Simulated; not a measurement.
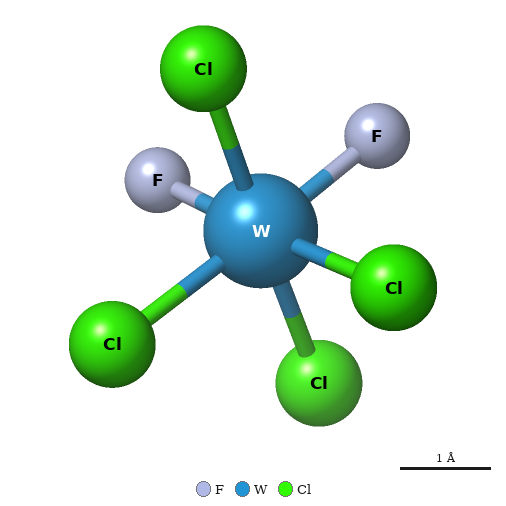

The picture shows the input geometry.

The calculation was set up as follows.

```yaml
crystal:
  periodic: [false, false, false]
  atoms:
    - {symbol: F, position_ang: [-1.305024, 0.101341, -1.348311]}
    - {symbol: W, position_ang: [-0.030926, -0.011625, -0.008691]}
    - {symbol: F, position_ang: [-1.426013, -0.252071, 1.185707]}
    - {symbol: Cl, position_ang: [0.004662, -2.269767, -0.321917]}
    - {symbol: Cl, position_ang: [1.608995, 0.289501, -1.547720]}
    - {symbol: Cl, position_ang: [-0.244194, 2.238031, 0.294871]}
    - {symbol: Cl, position_ang: [1.453900, -0.163509, 1.700361]}
basis:
  gaussian: {orbitals: def2-SVP}
hamiltonian: {xc: {name: BLYP}}
md: {timestep: 1 fs, n_steps: 50, ensemble: nvt_nose_hoover, temperature: 700, initial_velocities: maxwell_boltzmann, seed: 242}
```

It was started with:

```sh
dft run in.yaml --threads 4 --pin off --events-out ev --progress --plain --max-ram 11315MiB
```

What the program printed (its end):

```
mean field -57335.86751413 eV, -2107.0542674974 hartree, gradient 1.2e-5 eV, S^2 0.000000; 0 other end points of the search recorded, 0 dependent functions left out
the calculation of the forces begins
reference -57335.86794617 eV, -2107.0542833745 hartree; 50, 50 occupied and 82, 82 virtual orbitals, 1383 factors
1383 factors; their error is unknown
mean field -57335.86751413 eV, -2107.0542674974 hartree, gradient 1.2e-5 eV, S^2 0.000000; 1 other end points of the search recorded, 0 dependent functions left out
the calculation of the forces begins
reference -57335.86794617 eV, -2107.0542833745 hartree; 50, 50 occupied and 82, 82 virtual orbitals, 1383 factors
md step    50: t =    50.00 fs  T =   293.7 K  F+E_penalty+E_count = -57335.86751413 eV  E_kin = 0.189842 eV  conserved = -57335.68224315 eV  (35 SCF iters)
Total energy: -57335.86794617 eV, -2107.0542833745 hartree
Atom 0 at    -1.237782     0.087632    -1.403194 Å, force    -1.000626     0.287809    -0.789276 eV/Å
Atom 1 at    -0.001664    -0.011378    -0.041047 Å, force     2.453648     0.128424     0.413214 eV/Å
Atom 2 at    -1.344869    -0.357113     1.143867 Å, force    -1.798960     0.154658     1.204288 eV/Å
Atom 3 at    -0.166515    -2.423247    -0.232610 Å, force     0.655718     0.838511    -0.237380 eV/Å
Atom 4 at     1.633032     0.328315    -1.732491 Å, force    -0.312046    -0.261090     0.850610 eV/Å
Atom 5 at    -0.308649     2.346511     0.442996 Å, force     0.072425    -1.026696    -0.468689 eV/Å
Atom 6 at     1.434222    -0.094960     1.867332 Å, force    -0.070159    -0.121616    -0.972767 eV/Å
Dipole moment:     0.100203     0.044840    -0.039666 e Å
```

The calculation finished and met its thresholds.

Timing: the calculation behind this (7 atoms in its input) took 1.7 min of wall time on 4 threads of Intel Xeon Platinum 8259CL. The host was shared, and the program was a development build.
